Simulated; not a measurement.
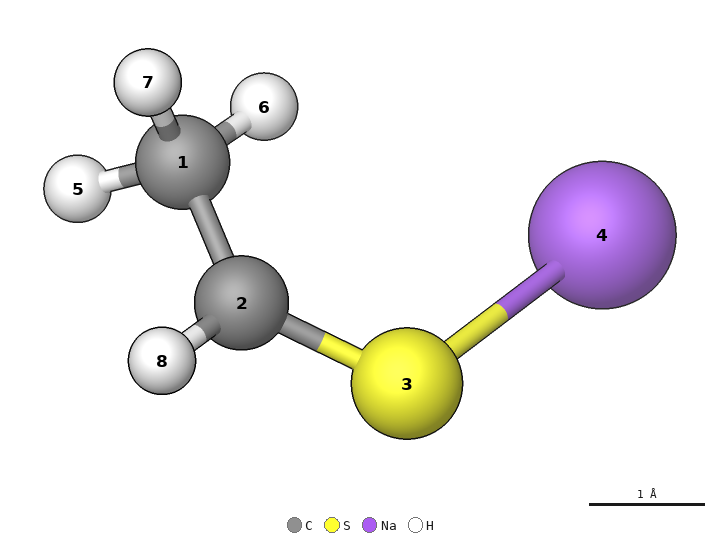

The atoms are numbered. The species has charge +1 and is a spin singlet. The computed structure is the end point of a PBE0-D4/def2-TZVP optimisation. No frequency run is at hand to confirm it as a minimum.

Which atoms are bonded, and how long are the bonds?

```json
{"bond": "C1–C2", "length (Å)": "1.470"}
{"bond": "C1–H5", "length (Å)": "1.097"}
{"bond": "C1–H6", "length (Å)": "1.089"}
{"bond": "C1–H7", "length (Å)": "1.097"}
{"bond": "C2–S3", "length (Å)": "1.620"}
{"bond": "C2–H8", "length (Å)": "1.092"}
{"bond": "S3–Na4", "length (Å)": "2.731"}
```

Timing: the PBE0-D4/def2-TZVP relaxation behind this (8 atoms in its input) needed 55 s (wall time) on 2 threads of Arm Neoverse V1. The host was shared with other jobs. The program was a development build.
